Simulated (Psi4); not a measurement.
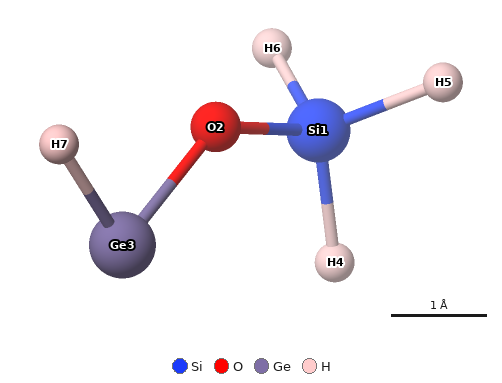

The structure as given in the input (ball-and-stick view, seen at a tilt; atoms are numbered from 1 in the order of the input). Sticks mark near contacts. Bond lengths as drawn: Ge–H 1.60 Å, Ge–O 1.79 Å, H–Si 1.49 Å and O–Si 1.64 Å.

# GeSiH$_{4}$O: single-point calculation

The run: single-point calculation of GeSiH$_{4}$O, SMILES [SiH3][O][GeH]. Method and program: wB97X-V/def2-SVP, RKS (Psi4 1.11).

The geometry comes from this level: PBE0-D4/def2-TZVP.

**The input (run.py)**
```python
import psi4

psi4.set_memory(2200000000)
psi4.set_num_threads(1)
psi4.set_output_file('geh4osi.out', False)

with open('geh4osi.xyz') as f:
    atoms = ''.join(f.readlines()[2:])
mol = psi4.geometry('0 1\n' + atoms + 'symmetry c1\nno_reorient\nno_com')

psi4.set_options({
    'basis': 'def2-SVP',
    'reference': 'rks',
    'puream': True,
    'e_convergence': 1e-09,
    'd_convergence': 1e-08,
    'scf_type': 'pk',
    'dft_radial_points': 99,
    'dft_spherical_points': 590,
})

result = psi4.energy('wb97x-v')
print(f'total energy {result:.8f} hartree = {result * 27.211386:.5f} eV')
```

**File geh4osi.xyz**
```
7
GeH4OSi
Si    -0.741700     0.650900    -0.296500
O      0.533500    -0.139300     0.373700
Ge     1.261400    -1.756200     0.134200
H     -1.409200    -0.197600    -1.323800
H     -0.260900     1.901300    -0.937500
H     -1.722500     0.988100     0.766400
H      2.400800    -1.515100     1.238000
```

Launch command:
```bash
python run.py
```

**The program's output**
```
Psi4 1.11 release

   => Loading Basis Set <=

    Name: DEF2-SVP
    Role: ORBITAL
    Keyword: BASIS

         ---------------------------------------------------------
                                   SCF
                              RKS Reference
                        1 Threads,   2098 MiB Core
         ---------------------------------------------------------

  ==> Geometry <==

    Molecular point group: c1
    Full point group: C1

    Geometry (in Angstrom), charge = 0, multiplicity = 1:

       Center              X                  Y                   Z               Mass
    ------------   -----------------  -----------------  -----------------  -----------------
         SI          -0.741700000000     0.650900000000    -0.296500000000    27.976926534650
         O            0.533500000000    -0.139300000000     0.373700000000    15.994914619570
         GE           1.261400000000    -1.756200000000     0.134200000000    73.921177761000
         H           -1.409200000000    -0.197600000000    -1.323800000000     1.007825032230
         H           -0.260900000000     1.901300000000    -0.937500000000     1.007825032230
         H           -1.722500000000     0.988100000000     0.766400000000     1.007825032230
         H            2.400800000000    -1.515100000000     1.238000000000     1.007825032230

  Running in c1 symmetry.

  Rotational constants: A =      1.15879  B =      0.04270  C =      0.04179 [cm^-1]
  Rotational constants: A =  34739.61388  B =   1280.11418  C =   1252.75118 [MHz]
  Nuclear repulsion =  234.942274114206981

  Charge       = 0
  Multiplicity = 1
  Electrons    = 58
  Nalpha       = 29
  Nbeta        = 29

  ==> Algorithm <==

  SCF Algorithm Type is PK.
  DIIS enabled.
  MOM disabled.
  Fractional occupation disabled.
  Guess Type is SAD.
  Energy threshold   = 1.00e-09
  Density threshold  = 1.00e-08
  Integral threshold = 1.00e-12

  ==> Primary Basis <==

  Basis Set: DEF2-SVP
    Blend: DEF2-SVP
    Number of shells: 38
    Number of basis functions: 84
    Number of Cartesian functions: 89
    Spherical Harmonics?: true
    Max angular momentum: 2

  ==> DFT Potential <==

   => LibXC <=

    Version 7.1.2

   => Composite Functional: WB97X-V <=

    wB97X-V Hyb-GGA Exchange-Correlation Functional

    Deriv               =              1
    GGA                 =           TRUE
    Meta                =          FALSE

    Exchange Hybrid     =           TRUE
    MP2 Hybrid          =          FALSE

   => Exchange-Correlation Functionals <=

    1.0000   wB97X-V range-separated functional

   => Exact (HF) Exchange <=

    0.8330            HF,LR [omega = 0.3000]
    0.1670               HF

   => LibXC Density Thresholds  <==

    XC_HYB_GGA_XC_WB97X_V:  1.00E-14

   => VV10 Non-Local Parameters <=

    VV10 B              =     6.0000E+00
    VV10 C              =     1.0000E-02

   => Molecular Quadrature <=

    Radial Scheme          =       TREUTLER
    Pruning Scheme         =           NONE
    Nuclear Scheme         =       TREUTLER

    Blocking Scheme        =         OCTREE
    BS radius alpha        =              1
    Pruning alpha          =              1
    Radial Points          =             99
    Spherical Points       =            590
    Total Points           =         387313
    Total Blocks           =           2801
    Max Points             =            256
    Max Functions          =             82
    Weights Tolerance      =       1.00E-15

  ==> Integral Setup <==

  Using in-core PK algorithm.
   Calculation information:
      Number of atoms:                   7
      Number of AO shells:              38
      Number of primitives:             80
      Number of atomic orbitals:        89
      Number of basis functions:        84

      Integral cutoff                 1.00e-12
      Number of threads:                 1

  Performing in-core PK
  Using 19122705 doubles for integral storage.
  We computed 234424 shell quartets total.
  Whereas there are 274911 unique shell quartets.

  Computing range-separated integrals for PK
  We computed 234424 wK shell quartets total.
  Whereas there are 274911 wK unique shell quartets.

  ==> DiskJK: Disk-Based J/K Matrices <==

    J tasked:                  Yes
    K tasked:                  Yes
    wK tasked:                 Yes
    Omega:               3.000E-01
    Memory [MiB]:              879
    Schwarz Cutoff:          1E-12

  Cached 100.0% of DFT collocation blocks in 0.678 [GiB].

  Minimum eigenvalue in the overlap matrix is 1.2443422911E-02.
  Reciprocal condition number of the overlap matrix is 2.8830847794E-03.
    Using symmetric orthogonalization.

  ==> Pre-Iterations <==

  SCF Guess: Superposition of Atomic Densities via on-the-fly atomic UHF (no occupation information).

   -------------------------
    Irrep   Nso     Nmo
   -------------------------
     A         84      84
   -------------------------
    Total      84      84
   -------------------------

  ==> Iterations <==

                        Total Energy        Delta E     RMS |[F,P]|

   @RKS iter SAD: -2439.31421045656089   -2.43931e+03   0.00000e+00
   @RKS iter   1: -2442.29904095509664   -2.98483e+00   2.69557e-02 ADIIS/DIIS
   @RKS iter   2: -2442.10141198518704    1.97629e-01   3.52901e-02 ADIIS/DIIS
   @RKS iter   3: -2443.46419568699548   -1.36278e+00   5.80404e-04 ADIIS/DIIS
   @RKS iter   4: -2443.46562541794401   -1.42973e-03   4.00694e-04 ADIIS/DIIS
   @RKS iter   5: -2443.46602895990964   -4.03542e-04   1.34345e-04 ADIIS/DIIS
   @RKS iter   6: -2443.46610075637136   -7.17965e-05   1.86952e-05 DIIS
   @RKS iter   7: -2443.46610384031055   -3.08394e-06   4.13367e-06 DIIS
   @RKS iter   8: -2443.46610410125140   -2.60941e-07   1.39940e-06 DIIS
   @RKS iter   9: -2443.46610412874679   -2.74954e-08   2.96530e-07 DIIS
   @RKS iter  10: -2443.46610413051076   -1.76396e-09   6.52613e-08 DIIS
   @RKS iter  11: -2443.46610413056396   -5.32054e-11   1.07339e-08 DIIS
   @RKS iter  12: -2443.46610413056624   -2.27374e-12   3.29143e-09 DIIS
  Energy and wave function converged.

  ==> Post-Iterations <==

   Electrons on quadrature grid:
      Ntotal   =   57.9999996767 ; deviation = -3.233e-07

    Orbital Energies [Eh]
    ---------------------

    Doubly Occupied:

       1A   -398.545518     2A    -66.150404     3A    -49.817823
       4A    -44.344978     5A    -44.342444     6A    -44.340952
       7A    -19.221418     8A     -6.340811     9A     -5.409510
      10A     -4.521515    11A     -4.513880    12A     -4.507453
      13A     -3.764692    14A     -3.762140    15A     -3.762005
      16A     -1.349166    17A     -1.345023    18A     -1.339508
      19A     -1.337799    20A     -1.333452    21A     -1.090603
      22A     -0.691981    23A     -0.604601    24A     -0.506939
      25A     -0.499153    26A     -0.484392    27A     -0.424966
      28A     -0.414928    29A     -0.331841

    Virtual:

      30A     -0.011950    31A      0.080064    32A      0.146716
      33A      0.156258    34A      0.168968    35A      0.172536
      36A      0.211204    37A      0.245162    38A      0.337235
      39A      0.391846    40A      0.397269    41A      0.425644
      42A      0.441476    43A      0.462877    44A      0.477566
      45A      0.501235    46A      0.515506    47A      0.562603
      48A      0.587751    49A      0.593205    50A      0.629597
      51A      0.657891    52A      0.658940    53A      0.708331
      54A      0.738155    55A      0.906557    56A      1.006545
      57A      1.018874    58A      1.046741    59A      1.238390
      60A      1.250328    61A      1.417498    62A      1.471747
      63A      1.489154    64A      1.627148    65A      1.671506
      66A      1.686105    67A      1.761580    68A      1.804721
      69A      1.836282    70A      1.852012    71A      2.008236
      72A      2.113836    73A      2.293495    74A      2.297497
      75A      2.451910    76A      2.479721    77A      2.502901
      78A      2.577906    79A      2.634375    80A      2.774886
      81A      2.802125    82A      2.843219    83A      3.165464
      84A      3.242678

    Final Occupation by Irrep:
              A
    DOCC [    29 ]
    NA   [    29 ]
    NB   [    29 ]

  @RKS Final Energy: -2443.46610413056624

   => Energetics <=

    Nuclear Repulsion Energy =            234.9422741142069810
    One-Electron Energy =               -3869.3753995692168246
    Two-Electron Energy =                1275.0287897965290540
    DFT Exchange-Correlation Energy =     -84.3021636338179690
    Empirical Dispersion Energy =           0.0000000000000000
    VV10 Nonlocal Energy =                  0.2403951617326791
    Total Energy =                      -2443.4661041305662366

Computation Completed

Properties will be evaluated at   0.000000,   0.000000,   0.000000 [a0]

Properties computed using the SCF density matrix

 Multipole Moments:

 ------------------------------------------------------------------------------------
     Multipole            Electronic (a.u.)      Nuclear  (a.u.)        Total (a.u.)
 ------------------------------------------------------------------------------------

 L = 1.  Multiply by 2.5417464519 to convert [e a0] to [Debye]
 Dipole X            :        -62.8328873           62.8469997            0.0141124
 Dipole Y            :         88.5650100          -88.8615365           -0.2965265
 Dipole Z            :         -5.5810870            5.4350413           -0.1460457
 Magnitude           :                                                    0.3308420

 ------------------------------------------------------------------------------------

	total time  =         81 seconds =       1.35 minutes
```

**Standard output**
```
total energy -2443.46610413 hartree = -66490.09934 eV
```

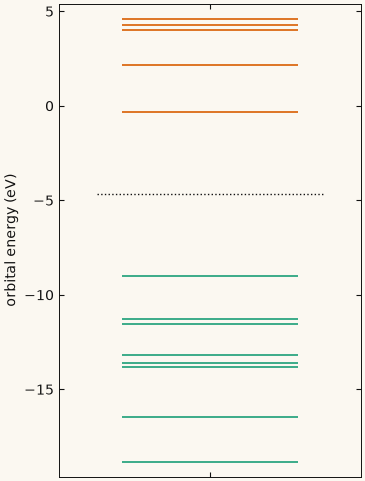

Orbital energies near the frontier; the dotted line parts filled from empty levels, and levels within 0.02 eV of each other stand side by side. Highest filled −9.03 eV, lowest empty −0.33 eV, 8.70 eV apart.

**Results in brief**

- outcome: converged
- total energy: −2443.466104 hartree
- basis functions: 84
- HOMO: −9.03 eV
- LUMO: −0.33 eV
- dipole moment: 0.84 D
- hardware: 1 thread of Intel Xeon (Sapphire Rapids), 32 GiB of memory available, shared host
- wall time: 83 s
- peak memory: 1.1 GiB
